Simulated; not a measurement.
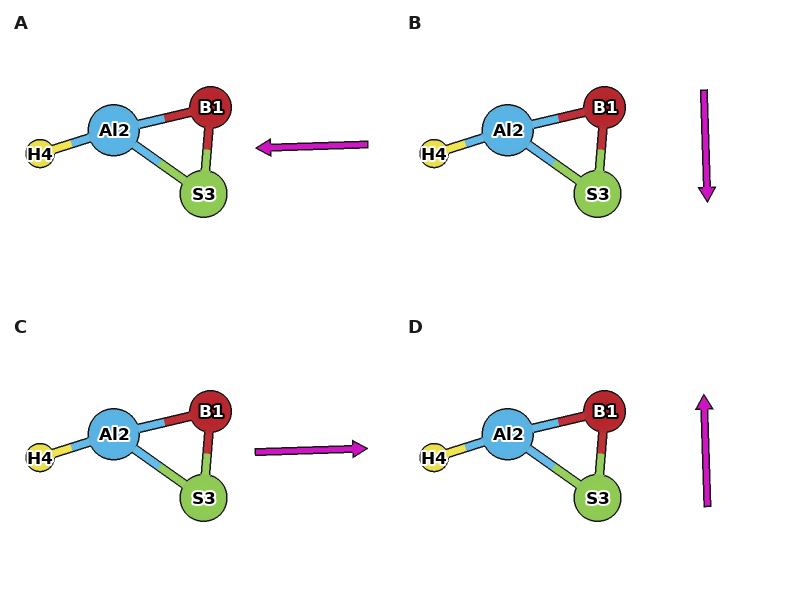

The same molecule four times, each with an arrow. State: neutral, doublet. The computed structure is the end point of a PBE0-D4/def2-TZVP optimisation. No frequency run is at hand to confirm it as a minimum. Properties computed with UKS PBE0-D4/def2-TZVP.

**Which arrow points along the dipole moment, from the negative to the positive end?**

A. The dipole moment is 2.24 D; it points from the side of B1 to the side of H4 (the outermost atoms at the two ends).

The PBE0-D4/def2-TZVP relaxation behind this (4 atoms in its input) took 26 s (wall time) on 2 threads of Arm Neoverse V1. The host was shared with other jobs. The program was a development build.
